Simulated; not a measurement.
**Cu on a two-dimensional sheet of WS₂ of the 1T type: a probe moved over the surface at fixed height**

How does the energy of Cu on a two-dimensional sheet of WS₂ of the 1T type (3 atoms of substrate and one adsorbate in a 1 × 1 cell) change over two coordinates at once? A grid of runs gives the map.

Method: DFT PBE+D3(BJ), scalar-relativistic, plane waves, PAW.

2 further runs of the same task are left out: 2 set aside as unsound or not needed.

### Step 1. The starting structure

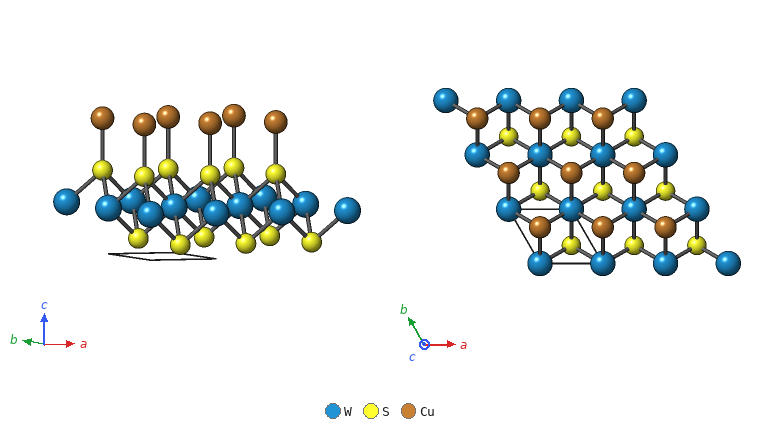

The starting structure, seen from the side (left, normal up) and from above (right) (tungsten blue, sulfur yellow, copper orange; 3×3 surface cells (two deep in side views), with atoms on the cell's edges repeated; the outline under the slab is one cell, and the vacuum is left out).

As a file:

```cif
data_structure
_symmetry_space_group_name_H-M 'P3m1'
_symmetry_Int_Tables_number 156
_cell_length_a 3.1687
_cell_length_b 3.1687
_cell_length_c 20.2857
_cell_angle_alpha 90.000
_cell_angle_beta 90.000
_cell_angle_gamma 120.000
_cell_volume 176.39
loop_
_atom_site_label
_atom_site_type_symbol
_atom_site_symmetry_multiplicity
_atom_site_Wyckoff_symbol
_atom_site_fract_x
_atom_site_fract_y
_atom_site_fract_z
_atom_site_occupancy
W1 W 1 a 0.00000 0.00000 0.27570 1
S1 S 1 b 0.33333 0.66667 0.35423 1
S2 S 1 c 0.66667 0.33333 0.19718 1
Cu1 Cu 1 b 0.33333 0.66667 0.47747 1
```

This is the geometry at the first point of the grid.

### Step 2. The grid

Atoms count from 1 in the order of the input.

Cu is moved over the surface cell at a fixed height above a rigid substrate; the origin of the map has the adsorbate above S2; the height is held at 2.50 Å.

- position of Cu4 along the first surface vector, from above S2: 6 values from 0.000 to 0.833, periodic
- position of Cu4 along the second surface vector, from above S2: 6 values from 0.000 to 0.833, periodic

Nothing else is relaxed. Points are written as (first, second).

The two vectors of the plane (Å): (3.169, 0.000, 0.000); (-1.584, 2.744, 0.000).

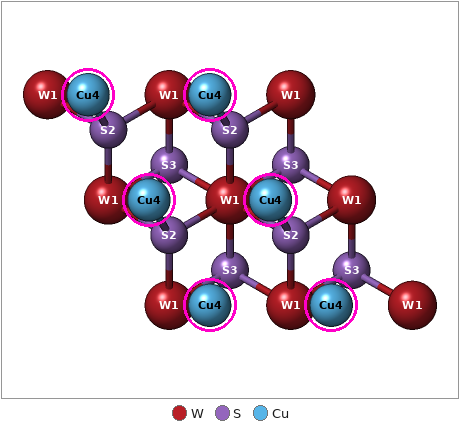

The geometry at (0/6, 2/6) of the map's two axes. Rings mark the moved atoms.

Below, 8 of the grid's runs; all are launched alike.

### Step 3. Grid point (0/6, 0/6) of the map's two axes

A dipole layer in the vacuum cancels the field that periodic copies would set up if the slab's two faces differ.

Contents of input.yaml:

```yaml
crystal:
  lattice:
    - [3.1686763787, 0.0, 0.0]
    - [-1.5843381894, 2.7441542403, 0.0]
    - [0.0, 0.0, 20.2857336998]
  atoms:
    - { symbol: W, position: [0.0, 0.0, 0.27570444] }
    - { symbol: S, position: [0.3333333333, 0.6666666667, 0.3542259701] }
    - { symbol: S, position: [0.6666666667, 0.3333333333, 0.1971829099] }
    - { symbol: Cu, position: [0.3333333333, 0.6666666667, 0.4774652888], spin: 1.0 }
basis:
  ecutwfc: 420
kpoints:
  mp_grid: { grid: [9, 9, 1] }
hamiltonian:
  xc: pbe
  pseudopotentials: { kind: paw, paw: { folder: soft_1 } }
  dispersion: d3bj
scf:
  occupations: { method: gaussian, width: 0.1 }
output:
  forces: true
  eigenvalues: true
  populations: true
magnetization:
  spin_polarized: true
efield:
  axis: 3
  dipole_correction: true
  ramp_width: 0.04
```

Run with:

```bash
dft run input.yaml --threads 1 --pin off --max-ram 3072MiB --backend cpu --events-out ev --progress --plain --runs-dir out
```

The log of the run, shortened:

```text
Warning: RAYON_NUM_THREADS=1 ignored (pool sized by the plan → 1); use --threads N
[...]
Pseudopotentials: kind: paw
Pseudopotential: W, paw, valence charge 14, recommended cutoff 420 eV (normal), <dir>
Pseudopotential: S, paw, valence charge 6, recommended cutoff 420 eV (normal), <dir>
Pseudopotential: Cu, paw, valence charge 19, recommended cutoff 420 eV (normal), <dir>
Functional definition: PBE
[...]
Crystal: 4 atoms, lattice volume = 176.391 Å³
Basis set: ecut = 420 eV, 3427 PW (Γ), exchange–correlation on 48×48×288 points (8 copies of the dense FFT grid, shifted against one another)
Bands: 28, of which v1, the nominal top of the filled ones, is band 23 counted from 1 (22 counted from 0)
Symmetry: 6 space group operations
k-points: 12 of 81 (time reversal used)
[...]
Starting moments: Σ|m| = 1 μB on 1 of 4 sites
[...]
SCF iter   1: F=—  HF=-18818.547279 eV  |F-HF|=—  |Δ(HF+E_count)|=         —  Δρ=1.19e-1 (↑5.62e-2 ↓1.19e-1)  dr2=1.16e2  dr2_m=1.67e0  M=1.873 μB ∫|m|=1.908 μB  β_m=1.00  ethr=3.10e-3  p=-0.000 e·Å  D=-2.01e-6 V/Å  ΔV_dip=0.00 eV  dr2_dipole=2.86e1  V_vac-E_F(+/−)=4.73/4.73 eV  [...]
spin=Collinear: LDOS preconditioning applied to the charge; magnetization (m = ρ↑ − ρ↓) channel mixes plain (no charge-response kernel on spin).
[...]
spin-set hold released at iteration 7 (site moments contracting): the magnetisation degrees of freedom join the quasi-Newton model from the next iteration; the mixer history was flushed
[...]
density mixer auto → msr1: a metal under ldos (density of states about μ 0.89 of a free-electron gas's, 14 screened modes)
[...]
WARN: the starting moments were not kept: the SCF closed with an absolute magnetisation of 8.1e-6 μB, where they sum to 1 μB in size (1 site). That is at most 0.1 of that sum. Measured as dr2_m measures the in/out step, that magnetisation stands 4.7e-12 eV from none, at or under the [...]
SCF converged after 18 iterations
Magnetization: -0.0000 μB (22.5000 up, 22.5000 down)
Absolute magnetization: 0.0000 μB (∫|ρ↑−ρ↓|, with the PAW one-centre terms)
Spin contamination: 0.0000 ħ² per cell (⟨S²⟩ above its minimum at these occupations)
Per-site moments (μB) at R_I (Å): [(-2.3476371522205236e-6, 1.0006047338824995), (6.322720224256227e-7, 1.0006047338824995), (7.590556423875352e-7, 1.0006047338824995), (2.083753869363669e-7, 1.0312500002033553)]
Free energy (F): -18816.662724 eV
[...]
E sigma→0 (E₀):  -18816.660666 eV
Entropy (-TS):   -0.004116 eV (-1.029 meV/atom)
Fermi energy:    1.601674 eV
Dipole field:    D = 0.008623 V/Å  (p = 0.008406 e·Å, saw-weighted, corrected)
Work function:   Φ+ = 4.8703 eV   Φ− = 5.0452 eV
Levels:          The Fermi level and band energies are counted from a zero that moves with the ramp; work functions are not
[...]
--- Forces (eV/Å), atoms counted from 1 ---
  atom   1  W      0.00000000    -0.00000000     0.06933835
  atom   2  S      0.00000000    -0.00000000     0.58044354
  atom   3  S      0.00000000    -0.00000000    -0.04062774
  atom   4  Cu    -0.00000000     0.00000000    -0.60915388
[...]
--- Band table (eV; the first three rows and the last of 24) ---
[... band rows left out ...]
[...]
--- Löwdin populations: 4 sites ---
  site symbol       q [e]    m [muB]
     0      W     13.5713    -0.0000
     1      S      6.1692     0.0000
     2      S      6.1058     0.0000
     3     Cu     18.8463     0.0000
  spilling = 0.006831 (of n_electrons = 45.000000)
```

It took 19 s on 1 thread of Arm Neoverse V2, shared host; peak memory 0.44 GiB.

This gives work function 4.87 eV (top face), 5.05 eV (bottom face); dipole along +c 0.008 e·Å per cell.

### Step 4. The same system, input altered

input.yaml: that of step 3 with these lines changed.

```diff
@@ -20,2 +20,3 @@
   occupations: { method: gaussian, width: 0.1 }
+  max_iter: [1, 2]
 output:
@@ -23,3 +24,2 @@
   eigenvalues: true
-  populations: true
 magnetization:
```

Run with:

```bash
dft run input.yaml --threads 1 --pin off --max-ram 3072MiB --backend cpu --events-out ev --progress --plain --runs-dir out
```

The log of the run:

```text
Error: YAML parse error: error: line 21 column 13: expected string scalar
  --> <input>:21:13
   |
19 | scf:
20 |   occupations: { method: gaussian, width: 0.1 }
21 |   max_iter: [1, 2]
   |             ^ expected string scalar
22 | output:
23 |   forces: true
   |
```

Wall time 0.02 s (1 thread of Arm Neoverse V2, shared host); peak memory 0.022 GiB.

### Step 5. Why it ended so

Nothing was computed: the input was turned down at the start. It says: «line 21 column 13: expected string scalar»

In the input, scf.max_iter is [1, 2]. A value is not one that its key takes.

Remedy: delete scf.max_iter (the default then holds).

### Step 6. Point (0/6, 2/6) of the map's two axes

input.yaml: that of step 3 with these lines changed.

```diff
@@ -9,3 +9,3 @@
     - { symbol: S, position: [0.6666666667, 0.3333333333, 0.1971829099] }
-    - { symbol: Cu, position: [0.3333333333, 0.6666666667, 0.4774652888], spin: 1.0 }
+    - { symbol: Cu, position: [0.3333333333, 1.0, 0.4774652888], spin: 1.0 }
 basis:
```

Run with:

```bash
dft run input.yaml --threads 1 --pin off --max-ram 3072MiB --backend cpu --events-out ev --progress --plain --runs-dir out
```

The log of the run, shortened:

```text
[...]
WARN: the starting moments were not kept: the SCF closed with an absolute magnetisation of 8.2e-6 μB, where they sum to 1 μB in size (1 site). That is at most 0.1 of that sum. Measured as dr2_m measures the in/out step, that magnetisation stands 6.9e-12 eV from none, at or under the [...]
SCF converged after 17 iterations
Magnetization: 0.0000 μB (22.5000 up, 22.5000 down)
Absolute magnetization: 0.0000 μB (∫|ρ↑−ρ↓|, with the PAW one-centre terms)
Spin contamination: 0.0000 ħ² per cell (⟨S²⟩ above its minimum at these occupations)
Per-site moments (μB) at R_I (Å): [(-7.544052377618715e-8, 1.0006047338314177), (1.234009687663474e-6, 1.0006047338314177), (1.1793453342924119e-6, 1.000604733831418), (4.3782431358088023e-7, 1.1195110338605971)]
Free energy (F): -18816.527322 eV
[...]
E sigma→0 (E₀):  -18816.525273 eV
Entropy (-TS):   -0.004097 eV (-1.024 meV/atom)
Fermi energy:    1.600264 eV
Dipole field:    D = 0.009146 V/Å  (p = 0.008915 e·Å, saw-weighted, corrected)
Work function:   Φ+ = 4.8573 eV   Φ− = 5.0429 eV
Levels:          The Fermi level and band energies are counted from a zero that moves with the ramp; work functions are not
[...]
--- Forces (eV/Å), atoms counted from 1 ---
  atom   1  W     -0.01881483    -0.07751683    -0.06095609
  atom   2  S     -0.06359183     0.18194243     0.49703182
  atom   3  S     -0.00954382     0.03151832    -0.02838659
  atom   4  Cu     0.09194948    -0.13594247    -0.40769561
[...]
--- Band table (eV; the first three rows and the last of 82) ---
  k-point 0 ↑: bands = ["-109.6164", "-73.1618", "-67.0537", "-67.0396", "-66.9752", "-37.3535", "-37.2892", "-37.2884", "-13.9449", "-12.4756", "-5.8059", "-2.7310", "-2.3915", "-2.3851", "-1.0571", "0.0788", "0.0844", "0.1501", "0.3835", "0.4025", "0.9488", "0.9548", "1.0258", "1.2148", [...]
--- Löwdin populations: 4 sites ---
  site symbol       q [e]    m [muB]
     0      W     13.5672    -0.0000
     1      S      6.1768     0.0000
     2      S      6.1047     0.0000
     3     Cu     18.8530    -0.0000
  spilling = 0.006629 (of n_electrons = 45.000000)
```

Run time: 58 s. Hardware: 1 thread of Arm Neoverse V2, shared host; peak memory 0.59 GiB.

From the log: work function 4.86 eV (top face), 5.04 eV (bottom face); dipole along +c 0.009 e·Å per cell.

### Step 7. Grid point (2/6, 4/6) of the map's two axes

input.yaml: that of step 6 with these lines changed.

```diff
@@ -9,3 +9,3 @@
     - { symbol: S, position: [0.6666666667, 0.3333333333, 0.1971829099] }
-    - { symbol: Cu, position: [0.3333333333, 1.0, 0.4774652888], spin: 1.0 }
+    - { symbol: Cu, position: [0.6666666667, 1.3333333333, 0.4774652888], spin: 1.0 }
 basis:
```

Run with:

```bash
dft run input.yaml --threads 1 --pin off --max-ram 3072MiB --backend cpu --events-out ev --progress --plain --runs-dir out
```

The log of the run, shortened:

```text
Warning: RAYON_NUM_THREADS=1 ignored (pool sized by the plan → 1); use --threads N
[...]
[... 5 set-up lines as earlier in the session ...]
[...]
Crystal: 4 atoms, lattice volume = 176.391 Å³
Basis set: ecut = 420 eV, 3427 PW (Γ), exchange–correlation on 48×48×288 points (8 copies of the dense FFT grid, shifted against one another)
Bands: 28, of which v1, the nominal top of the filled ones, is band 23 counted from 1 (22 counted from 0)
[... 1 set-up line as earlier in the session ...]
k-points: 12 of 81 (time reversal used)
[...]
Starting moments: Σ|m| = 1 μB on 1 of 4 sites
[...]
WARN: the starting moments were not kept: the SCF closed with an absolute magnetisation of 2.1e-6 μB, where they sum to 1 μB in size (1 site). That is at most 0.1 of that sum. Measured as dr2_m measures the in/out step, that magnetisation stands 4.5e-13 eV from none, at or under the [...]
Per-site moments (μB) at R_I (Å): [(9.691341208818156e-8, 1.0006047338824995), (1.3249993554642908e-7, 1.0006047338824995), (2.1379324217850578e-7, 1.0006047338824995), (9.561438876005872e-9, 1.2778739136063557)]
Free energy (F): -18816.468144 eV
[...]
E sigma→0 (E₀):  -18816.466083 eV
Entropy (-TS):   -0.004122 eV (-1.030 meV/atom)
Fermi energy:    1.596707 eV
Dipole field:    D = 0.009991 V/Å  (p = 0.009739 e·Å, saw-weighted, corrected)
Work function:   Φ+ = 4.8432 eV   Φ− = 5.0459 eV
Levels:          The Fermi level and band energies are counted from a zero that moves with the ramp; work functions are not
[...]
--- Forces (eV/Å), atoms counted from 1 ---
  atom   1  W     -0.00000000    -0.00000000    -0.16251970
  atom   2  S      0.00000000     0.00000000     0.40525386
  atom   3  S      0.00000000    -0.00000000    -0.01348929
  atom   4  Cu    -0.00000000    -0.00000000    -0.22923261
[...]
--- Band table (eV; the first three rows and the last of 24) ---
[... band rows left out ...]
[...]
--- Löwdin populations: 4 sites ---
  site symbol       q [e]    m [muB]
     0      W     13.5638     0.0000
     1      S      6.1776     0.0000
     2      S      6.1039     0.0000
     3     Cu     18.8643    -0.0000
  spilling = 0.006454 (of n_electrons = 45.000000)
```

Wall time 17 s (1 thread of Arm Neoverse V2, shared host); peak memory 0.44 GiB.

This gives work function 4.84 eV (top face), 5.05 eV (bottom face); dipole along +c 0.010 e·Å per cell.

### Step 8. Point (4/6, 2/6) of the map's two axes

input.yaml: that of step 7 with these lines changed.

```diff
@@ -9,3 +9,3 @@
     - { symbol: S, position: [0.6666666667, 0.3333333333, 0.1971829099] }
-    - { symbol: Cu, position: [0.6666666667, 1.3333333333, 0.4774652888], spin: 1.0 }
+    - { symbol: Cu, position: [1.0, 1.0, 0.4774652888], spin: 1.0 }
 basis:
```

Run with:

```bash
dft run input.yaml --threads 1 --pin off --max-ram 3072MiB --backend cpu --events-out ev --progress --plain --runs-dir out
```

The log of the run, shortened:

```text
Warning: RAYON_NUM_THREADS=1 ignored (pool sized by the plan → 1); use --threads N
[...]
[... 5 set-up lines as earlier in the session ...]
[...]
Crystal: 4 atoms, lattice volume = 176.391 Å³
Basis set: ecut = 420 eV, 3427 PW (Γ), exchange–correlation on 48×48×288 points (8 copies of the dense FFT grid, shifted against one another)
Bands: 28, of which v1, the nominal top of the filled ones, is band 23 counted from 1 (22 counted from 0)
[... 1 set-up line as earlier in the session ...]
k-points: 12 of 81 (time reversal used)
[...]
Starting moments: Σ|m| = 1 μB on 1 of 4 sites
[...]
WARN: the starting moments were not kept: the SCF closed with an absolute magnetisation of 1.0e-5 μB, where they sum to 1 μB in size (1 site). That is at most 0.1 of that sum. Measured as dr2_m measures the in/out step, that magnetisation stands 1.2e-11 eV from none, at or under the [...]
Per-site moments (μB) at R_I (Å): [(3.107507688370006e-6, 1.0006047338824995), (1.6479297778652952e-7, 1.0006047338824995), (-7.539919155756294e-8, 1.0006047338824995), (-1.7157767608295117e-7, 1.2778739136063557)]
Free energy (F): -18816.446490 eV
[...]
E sigma→0 (E₀):  -18816.444407 eV
Entropy (-TS):   -0.004166 eV (-1.041 meV/atom)
Fermi energy:    1.595283 eV
Dipole field:    D = 0.008426 V/Å  (p = 0.008214 e·Å, saw-weighted, corrected)
Work function:   Φ+ = 4.8701 eV   Φ− = 5.0411 eV
Levels:          The Fermi level and band energies are counted from a zero that moves with the ramp; work functions are not
[...]
--- Forces (eV/Å), atoms counted from 1 ---
  atom   1  W     -0.00000000    -0.00000000    -0.09526539
  atom   2  S      0.00000000     0.00000000     0.34568982
  atom   3  S      0.00000000    -0.00000000    -0.02906330
  atom   4  Cu    -0.00000000     0.00000000    -0.22136231
[...]
--- Band table (eV; the first three rows and the last of 24) ---
[... band rows left out ...]
[...]
--- Löwdin populations: 4 sites ---
  site symbol       q [e]    m [muB]
     0      W     13.5664     0.0000
     1      S      6.1837     0.0000
     2      S      6.1045    -0.0000
     3     Cu     18.8491    -0.0000
  spilling = 0.006585 (of n_electrons = 45.000000)
```

It took 17 s on 1 thread of Arm Neoverse V2, shared host; peak memory 0.44 GiB.

From the log: work function 4.87 eV (top face), 5.04 eV (bottom face); dipole along +c 0.008 e·Å per cell.

### Step 9. Grid point (0/6, 1/6) of the map's two axes

input.yaml: that of step 8 with these lines changed.

```diff
@@ -9,3 +9,3 @@
     - { symbol: S, position: [0.6666666667, 0.3333333333, 0.1971829099] }
-    - { symbol: Cu, position: [1.0, 1.0, 0.4774652888], spin: 1.0 }
+    - { symbol: Cu, position: [0.3333333333, 0.8333333333, 0.4774652888], spin: 1.0 }
 basis:
@@ -24,2 +24,6 @@
   populations: true
+  write_density: true
+  write_potential: true
+  elf: true
+  volumetric_format: npy
 magnetization:
```

Run with:

```bash
dft run input.yaml --threads 1 --pin off --max-ram 3072MiB --backend cpu --events-out ev --progress --plain --runs-dir out
```

The log of the run, shortened:

```text
[...]
WARN: the starting moments were not kept: the SCF closed with an absolute magnetisation of 1.1e-5 μB, where they sum to 1 μB in size (1 site). That is at most 0.1 of that sum. Measured as dr2_m measures the in/out step, that magnetisation stands 8.8e-12 eV from none, at or under the [...]
SCF converged after 17 iterations
Magnetization: -0.0000 μB (22.5000 up, 22.5000 down)
Absolute magnetization: 0.0000 μB (∫|ρ↑−ρ↓|, with the PAW one-centre terms)
Spin contamination: 0.0000 ħ² per cell (⟨S²⟩ above its minimum at these occupations)
Per-site moments (μB) at R_I (Å): [(-2.9621569910837327e-6, 1.0006047338314177), (1.1866813774885319e-6, 1.0006047338314177), (1.3105048721386047e-6, 1.000604733831418), (3.908360262892585e-7, 1.0540083780003824)]
Free energy (F): -18816.619670 eV
[...]
E sigma→0 (E₀):  -18816.617622 eV
Entropy (-TS):   -0.004097 eV (-1.024 meV/atom)
Fermi energy:    1.602010 eV
Dipole field:    D = 0.008833 V/Å  (p = 0.008610 e·Å, saw-weighted, corrected)
Work function:   Φ+ = 4.8648 eV   Φ− = 5.0440 eV
Levels:          The Fermi level and band energies are counted from a zero that moves with the ramp; work functions are not
[...]
--- Forces (eV/Å), atoms counted from 1 ---
  atom   1  W      0.01322374    -0.05839644     0.02734650
  atom   2  S     -0.07825056     0.16096630     0.56838541
  atom   3  S     -0.01332512     0.02747438    -0.03672204
  atom   4  Cu     0.07835172    -0.13004394    -0.55901433
[...]
--- Band table (eV; the first three rows and the last of 82) ---
  k-point 0 ↑: bands = ["-109.6940", "-73.1676", "-67.1184", "-67.1069", "-67.0700", "-37.3600", "-37.2947", "-37.2942", "-13.9679", "-12.4969", "-5.8600", "-2.7627", "-2.4008", "-2.3985", "-1.1746", "0.0314", "0.0329", "0.0565", "0.2930", "0.2983", "0.9464", "0.9489", "1.0887", "1.2118", [...]
--- Löwdin populations: 4 sites ---
  site symbol       q [e]    m [muB]
     0      W     13.5699    -0.0000
     1      S      6.1717     0.0000
     2      S      6.1055     0.0000
     3     Cu     18.8484     0.0000
  spilling = 0.006769 (of n_electrons = 45.000000)
```

Run time: 72 s. Hardware: 1 thread of Arm Neoverse V2, shared host; peak memory 0.59 GiB.

Read from this run: work function 4.86 eV (top face), 5.04 eV (bottom face); dipole along +c 0.009 e·Å per cell.

Site by site:

```
atom  Löwdin electrons
  W1             13.57
  S2              6.17
  S3              6.11
 Cu4             18.85
```

The Löwdin counts miss 0.30 of the 45 electrons, which the atomic orbitals do not span, so they are no charges.

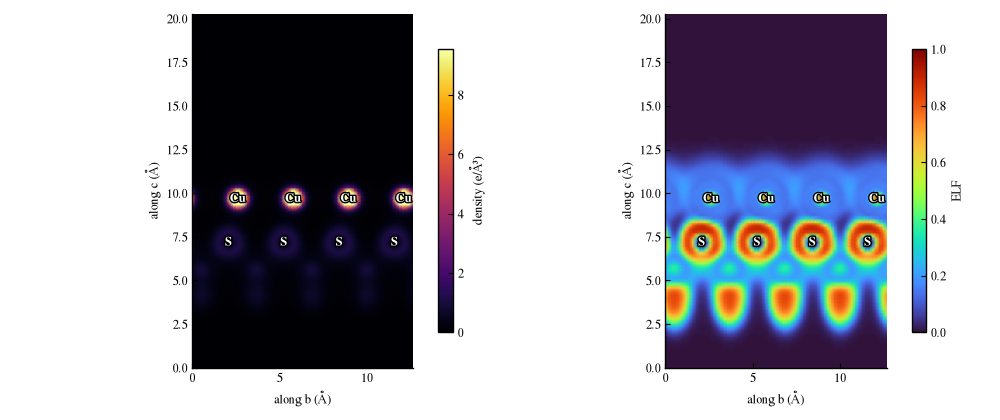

Density (left) and ELF (right) in a lattice plane of the grid's cell (edges 3.17 and 20.29 Å, at 0.333 of the third edge), which holds S and Cu. Only atoms in the plane are labelled; the density scale stops at 9.55 e/Å³. Both are smooth fields of the valence electrons: close to the nuclei they are not physical.

The highest ELF values outside the cores: 0.94 beside S, off the lines to its neighbours, 1.0 Å from S; 0.90 in the shell around S, 0.8 Å from S; 0.87 on the S–W line, 0.8 Å from S.

(Part 1 of 2 ends here.)
